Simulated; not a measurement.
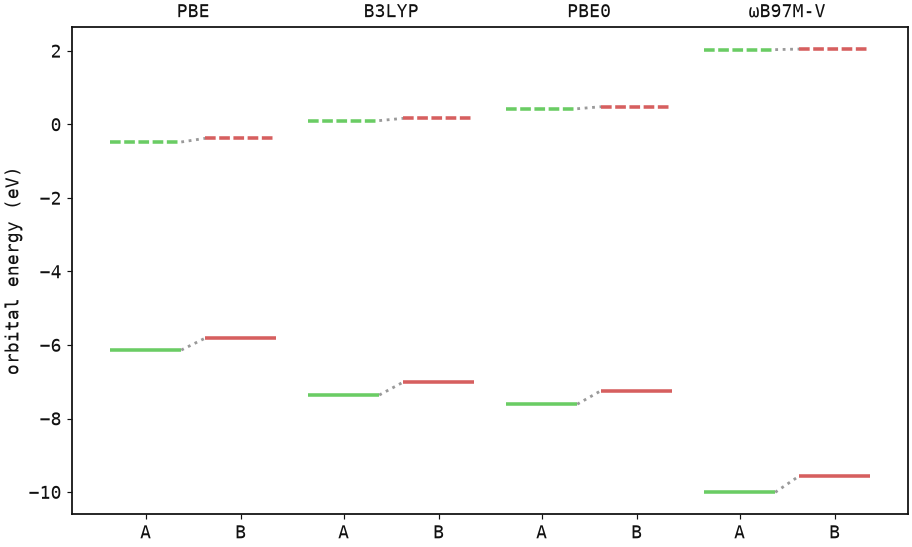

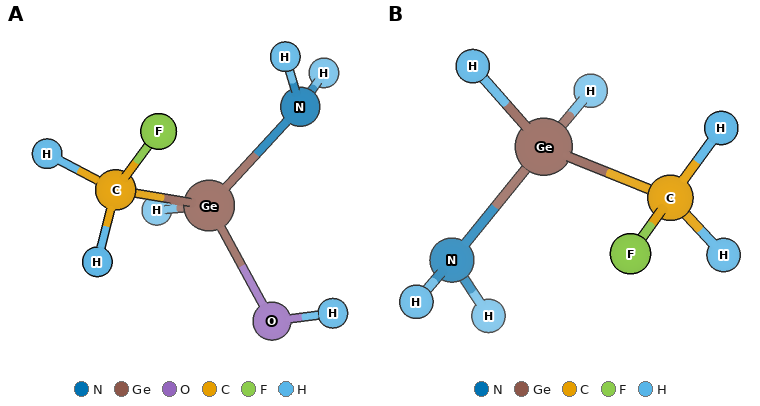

One change: A, CH₆FGeNO (SMILES [NH2][Ge@@H]([OH])[CH2]F), becomes B, CH₆FGeN (SMILES [NH2][GeH2][CH2]F). OH on Ge is replaced by H. HOMO (solid) and LUMO (dashed) computed in def2-TZVPP at PBE0-D4/def2-TZVP geometries, both minima by their frequencies, gas phase. Empty levels above zero depend strongly on the basis.

> What does the change do to HOMO and LUMO?

PBE: the HOMO rises by 0.32 eV, the LUMO rises by 0.10 eV, and the separation goes from 5.66 to 5.44 eV. B3LYP: the HOMO rises by 0.35 eV, the LUMO rises by 0.06 eV, and the separation goes from 7.46 to 7.18 eV. PBE0: the HOMO rises by 0.37 eV, the LUMO rises by 0.05 eV, and the separation goes from 8.04 to 7.72 eV. ωB97M-V: the HOMO rises by 0.44 eV, the LUMO rises by 0.02 eV, and the separation goes from 12.04 to 11.61 eV.

> Do the functionals agree on the effect?

They agree on the direction for both levels; the HOMO shift lies between 0.32 and 0.44 eV and the LUMO shift between 0.02 and 0.10 eV, while the separations themselves differ by up to 6.4 eV between functionals.

Note: one conformer of each flexible molecule.
